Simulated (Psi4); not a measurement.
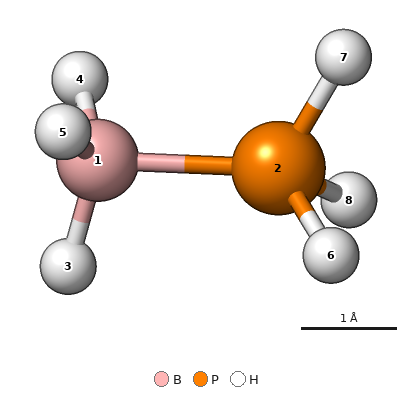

*The structure (ball-and-stick view, seen at a tilt; atoms are numbered from 1 in the order of the input).*

Bond lengths as drawn: B–H 1.21 Å, B–P 1.91 Å and H–P 1.41 Å.

**Excited-state calculation, with input and output: BPH$_{6}$ (part 1 of 3)**

- system: BPH$_{6}$
- method: EOM-CCSD/cc-pVDZ, RHF (Psi4 1.11)

The geometry comes from this level: PBE0-D4/def2-TZVP.

## Input (input.dat)
```
memory 1.6 GB

molecule {
  0 1
  B
  P 1 1.910234
  H 1 1.209149 2 103.78266
  H 1 1.209077 3 114.50423 2 112.45937
  H 1 1.209159 4 114.502 3 -135.11661
  H 2 1.408393 1 118.03282 4 -179.98103
  H 2 1.408511 6 99.69246 1 129.17104
  H 2 1.408497 6 99.69328 7 101.6758
  symmetry c1
  no_reorient
  no_com
}

set basis cc-pVDZ
set scf_type df
set freeze_core true
set roots_per_irrep [4]

result = energy('eom-ccsd')
```

Launch command:
```bash
psi4 input.dat output.dat -n 1
```

## The program's output
```
Psi4 1.11 release

   => Loading Basis Set <=

    Name: CC-PVDZ
    Role: ORBITAL
    Keyword: BASIS

         ---------------------------------------------------------
                                   SCF
                              RHF Reference
                        1 Threads,   1525 MiB Core
         ---------------------------------------------------------

  ==> Geometry <==

    Molecular point group: c1
    Full point group: C1

    Geometry (in Angstrom), charge = 0, multiplicity = 1:

       Center              X                  Y                   Z               Mass
    ------------   -----------------  -----------------  -----------------  -----------------
         B           -0.000012204037    -0.000013390931    -1.375668397791    11.009305360000
         P           -0.000012204037    -0.000013390931     0.534565602209    30.973761998420
         H           -0.000012204037     1.174319886921    -1.663735502355     1.007825032230
         H           -1.016740799915    -0.587183035159    -1.664393116422     1.007825032230
         H            1.017112756991    -0.586946543232    -1.663820745802     1.007825032230
         H            1.076314652837     0.622050072253     1.196478275749     1.007825032230
         H            0.000527858559    -1.242921489312     1.197198535614     1.007825032230
         H           -1.076693879665     0.621238935867     1.196884192332     1.007825032230

  Running in c1 symmetry.

  Rotational constants: A =      1.90682  B =      0.36014  C =      0.36014 [cm^-1]
  Rotational constants: A =  57165.04201  B =  10796.70654  C =  10796.69347 [MHz]
  Nuclear repulsion =   59.544512680838281

  Charge       = 0
  Multiplicity = 1
  Electrons    = 26
  Nalpha       = 13
  Nbeta        = 13

  ==> Algorithm <==

  SCF Algorithm Type is DF.
  DIIS enabled.
  MOM disabled.
  Fractional occupation disabled.
  Guess Type is SAD.
  Energy threshold   = 1.00e-08
  Density threshold  = 1.00e-08
  Integral threshold = 1.00e-12

  ==> Primary Basis <==

  Basis Set: CC-PVDZ
    Blend: CC-PVDZ
    Number of shells: 32
    Number of basis functions: 62
    Number of Cartesian functions: 64
    Spherical Harmonics?: true
    Max angular momentum: 2

   => Loading Basis Set <=

    Name: (CC-PVDZ AUX)
    Role: JKFIT
    Keyword: DF_BASIS_SCF

  ==> Integral Setup <==

  DFHelper Memory: AOs need 0.011 GiB; user supplied 1.118 GiB.
  SCF_SUBTYPE=INCORE selected. In-core MEM_DF algorithm will be used.
  Using in-core AOs.

  ==> MemDFJK: Density-Fitted J/K Matrices <==

    J tasked:                   Yes
    K tasked:                   Yes
    wK tasked:                   No
    Memory [MiB]:              1144
    Algorithm:                 Core
    Schwarz Cutoff:           1E-12
    Mask sparsity (%):       0.0000
    Fitting Condition:        1E-10

   => Auxiliary Basis Set <=

  Basis Set: (CC-PVDZ AUX)
    Blend: CC-PVDZ-JKFIT
    Number of shells: 114
    Number of basis functions: 320
    Number of Cartesian functions: 361
    Spherical Harmonics?: true
    Max angular momentum: 3

  Minimum eigenvalue in the overlap matrix is 5.8444961531E-03.
  Reciprocal condition number of the overlap matrix is 1.2085173830E-03.
    Using symmetric orthogonalization.

  ==> Pre-Iterations <==

  SCF Guess: Superposition of Atomic Densities via on-the-fly atomic UHF (no occupation information).

   -------------------------
    Irrep   Nso     Nmo
   -------------------------
     A         62      62
   -------------------------
    Total      62      62
   -------------------------

  ==> Iterations <==

                           Total Energy        Delta E     RMS |[F,P]|

   @DF-RHF iter SAD:  -368.44118335077326   -3.68441e+02   0.00000e+00
   @DF-RHF iter   1:  -368.78806954873966   -3.46886e-01   4.85636e-03 ADIIS/DIIS
   @DF-RHF iter   2:  -368.86582259497152   -7.77530e-02   1.65476e-03 ADIIS/DIIS
   @DF-RHF iter   3:  -368.87475034890900   -8.92775e-03   4.23314e-04 ADIIS/DIIS
   @DF-RHF iter   4:  -368.87582780122966   -1.07745e-03   6.29319e-05 DIIS
   @DF-RHF iter   5:  -368.87585264382352   -2.48426e-05   1.08441e-05 DIIS
   @DF-RHF iter   6:  -368.87585326075367   -6.16930e-07   2.88075e-06 DIIS
   @DF-RHF iter   7:  -368.87585330986775   -4.91141e-08   6.92647e-07 DIIS
   @DF-RHF iter   8:  -368.87585331344025   -3.57250e-09   1.25642e-07 DIIS
   @DF-RHF iter   9:  -368.87585331355956   -1.19314e-10   1.88946e-08 DIIS
   @DF-RHF iter  10:  -368.87585331356189   -2.33058e-12   2.72943e-09 DIIS
  Energy and wave function converged.

  ==> Post-Iterations <==

    Orbital Energies [Eh]
    ---------------------

    Doubly Occupied:

       1A    -80.010120     2A     -7.553326     3A     -7.534329
       4A     -5.448088     5A     -5.448087     6A     -5.446863
       7A     -0.926643     8A     -0.694075     9A     -0.584611
      10A     -0.584585    11A     -0.438265    12A     -0.434183
      13A     -0.434169

    Virtual:

      14A      0.143955    15A      0.158335    16A      0.158338
      17A      0.223242    18A      0.264956    19A      0.264971
      20A      0.283375    21A      0.405684    22A      0.414919
      23A      0.414927    24A      0.471375    25A      0.471378
      26A      0.596679    27A      0.601327    28A      0.601347
      29A      0.714217    30A      0.714227    31A      0.733755
      32A      0.777079    33A      0.832050    34A      0.832109
      35A      0.890920    36A      1.017689    37A      1.017748
      38A      1.029079    39A      1.167113    40A      1.210394
      41A      1.210451    42A      1.456535    43A      1.506146
      44A      1.506185    45A      1.514046    46A      1.602264
      47A      1.602296    48A      1.630236    49A      1.785352
      50A      1.785411    51A      1.880530    52A      1.974585
      53A      2.016674    54A      2.016886    55A      2.213731
      56A      2.276820    57A      2.276837    58A      2.417741
      59A      2.417771    60A      2.613274    61A      2.613355
      62A      2.615600

    Final Occupation by Irrep:
              A
    DOCC [    13 ]
    NA   [    13 ]
    NB   [    13 ]

  @DF-RHF Final Energy:  -368.87585331356189

   => Energetics <=

    Nuclear Repulsion Energy =             59.5445126808382810
    One-Electron Energy =                -625.7660463762158543
    Two-Electron Energy =                 197.3456803818156970
    Total Energy =                       -368.8758533135619473

Computation Completed

Properties will be evaluated at   0.000000,   0.000000,   0.000000 [a0]

Properties computed using the SCF density matrix

 Multipole Moments:

 ------------------------------------------------------------------------------------
     Multipole            Electronic (a.u.)      Nuclear  (a.u.)        Total (a.u.)
 ------------------------------------------------------------------------------------

 L = 1.  Multiply by 2.5417464519 to convert [e a0] to [Debye]
 Dipole X            :         -0.0005549            0.0004995           -0.0000554
 Dipole Y            :         -0.0005769            0.0005480           -0.0000289
 Dipole Z            :          2.2500706           -0.4936840            1.7563866
 Magnitude           :                                                    1.7563866

 ------------------------------------------------------------------------------------

	total time  =          1 seconds =       0.02 minutes
 MINTS: Wrapper to libmints.

   Calculation information:
      Number of threads:                 1
      Number of atoms:                   8
      Number of AO shells:              32
      Number of SO shells:              32
      Number of primitives:            102
      Number of atomic orbitals:        64
      Number of basis functions:        62

      Number of irreps:                  1
      Integral cutoff                 1.00e-12
      Number of functions per irrep: [  62 ]

 OEINTS: Overlap, kinetic, potential, dipole, and quadrupole integrals
         stored in file 35.

      Computing two-electron integrals...done
      Computed 1743137 non-zero two-electron integrals.
        Stored in file 33.

	Wfn Parameters:
	--------------------
	Wavefunction         = CCSD
	Number of irreps     = 1
	Number of MOs        = 62
	Number of active MOs = 56
	AO-Basis             = NONE
	Semicanonical        = false
	Reference            = RHF
	Print Level          = 1

	IRREP	# MOs	# FZDC	# DOCC	# SOCC	# VIRT	# FZVR
	-----	-----	------	------	------	------	------
	 A	   62	    6	    7	    0	    49	    0
	Transforming integrals...
	IWL integrals will be deleted.
	(OO|OO)...
	Presorting SO-basis two-electron integrals.
	Sorting File: SO Ints (nn|nn) nbuckets = 1
	Constructing frozen core operators
	Starting first half-transformation.
	Sorting half-transformed integrals.
	First half integral transformation complete.
	Starting second half-transformation.
	Two-electron integral transformation complete.
	(OO|OV)...
	Starting second half-transformation.
	Two-electron integral transformation complete.
	(OO|VV)...
	Starting second half-transformation.
	Two-electron integral transformation complete.
	(OV|OO)...
	Starting first half-transformation.
	Sorting half-transformed integrals.
	First half integral transformation complete.
	Starting second half-transformation.
	Two-electron integral transformation complete.
	(OV|OV)...
	Starting second half-transformation.
	Two-electron integral transformation complete.
	(OV|VV)...
	Starting second half-transformation.
	Two-electron integral transformation complete.
	(VV|OO)...
	Starting first half-transformation.
	Sorting half-transformed integrals.
	First half integral transformation complete.
	Starting second half-transformation.
	Two-electron integral transformation complete.
	(VV|OV)...
	Starting second half-transformation.
	Two-electron integral transformation complete.
	(VV|VV)...
	Starting second half-transformation.
	Two-electron integral transformation complete.
	Frozen core energy     =   -394.33939259320243

	Size of irrep 0 of <ab|cd> integrals:      5.765 (MW) /     46.118 (MB)
	Total:                                     5.765 (MW) /     46.118 (MB)

	Size of irrep 0 of <ia|bc> integrals:      0.824 (MW) /      6.588 (MB)
	Total:                                     0.824 (MW) /      6.588 (MB)

	Size of irrep 0 of tijab amplitudes:       0.118 (MW) /      0.941 (MB)
	Total:                                     0.118 (MW) /      0.941 (MB)

	Nuclear Rep. energy          =     59.54451268083828
	SCF energy                   =   -368.87585331356189
	One-electron energy          =    -59.96890137110812
	Two-electron energy          =     25.88787873828923
	Reference energy             =   -368.87590254518307

	total time  =          0 seconds =       0.00 minutes
            **************************
            *                        *
            *        CCENERGY        *
            *                        *
            **************************

    Nuclear Rep. energy (wfn)     =   59.544512680838281
    SCF energy          (wfn)     = -368.875853313561890
    Reference energy    (file100) = -368.875902545183067

    Input parameters:
    -----------------
    Wave function   =     CCSD
    Reference wfn   =     RHF
    Brueckner       =     No
    Memory (Mbytes) =     1600.0
    Maxiter         =     50
    R_Convergence   =     1.0e-07
    E_Convergence   =     1.0e-06
    Restart         =     Yes
    DIIS            =     Yes
    AO Basis        =     NONE
    ABCD            =     NEW
    Cache Level     =     2
    Cache Type      =     LOW
    Print Level     =     1
    Num. of threads =     1
    # Amps to Print =     10
    Print MP2 Amps? =     No
    Analyze T2 Amps =     No
    Print Pair Ener =     No
    Local CC        =     No
    SCS-MP2         =     False
    SCSN-MP2        =     False
    SCS-CCSD        =     False

MP2 correlation energy -0.2483425443105370
                Solving CC Amplitude Equations
                ------------------------------
  Iter             Energy              RMS        T1Diag      D1Diag    New D1Diag    D2Diag
  ----     ---------------------    ---------   ----------  ----------  ----------   --------
     0        -0.248342544310537    0.000e+00    0.000000    0.000000    0.000000    0.127076
     1        -0.283067023864873    6.120e-02    0.006603    0.013358    0.013358    0.143548
     2        -0.294299251267045    1.918e-02    0.008944    0.017681    0.017681    0.150680
     3        -0.294824964510525    4.295e-03    0.009720    0.019540    0.019540    0.151398
     4        -0.294840934960671    1.417e-03    0.009985    0.020160    0.020160    0.151638
     5        -0.294835816263227    3.723e-04    0.010058    0.020350    0.020350    0.151649
     6        -0.294833761063770    1.094e-04    0.010081    0.020413    0.020413    0.151645
     7        -0.294834009979335    2.740e-05    0.010085    0.020426    0.020426    0.151644
     8        -0.294834111401621    8.167e-06    0.010086    0.020429    0.020429    0.151645
     9        -0.294833983366076    2.708e-06    0.010086    0.020430    0.020430    0.151645
    10        -0.294833966078383    9.374e-07    0.010086    0.020430    0.020430    0.151645
    11        -0.294833982547219    2.090e-07    0.010086    0.020430    0.020430    0.151645
    12        -0.294833990719772    6.292e-08    0.010086    0.020430    0.020430    0.151645

    Iterations converged.

    Largest TIA Amplitudes:
              3   1        -0.0110855807
              2   2        -0.0110836960
              3   2         0.0093327883
              2   1        -0.0093311489
              6   4         0.0090297192
              5   5        -0.0090289345
              4  25         0.0083790474
              5   2         0.0077565112
              6   1        -0.0077561510
              4   6         0.0076738604

    Largest TIjAb Amplitudes:
      3   3   1   1        -0.0295024909
      2   2   2   2        -0.0295014904
      2   2   1   1        -0.0256092447
      3   3   2   2        -0.0256081987
      4   4   7   7        -0.0255986103
      6   6  19  19        -0.0240262324
      5   5  20  20        -0.0239862483
      4   4   3   3        -0.0227531213
      6   6   4   4        -0.0221723342
      6   6  11  11        -0.0221696540

    SCF energy       (wfn)                    = -368.875853313561890
    Reference energy (file100)                = -368.875902545183067
```

The Psi4 run behind this (8 atoms in its input) took 26 s of wall time on one thread of Intel Xeon Platinum 8581C (Emerald Rapids). The host was shared with other jobs.
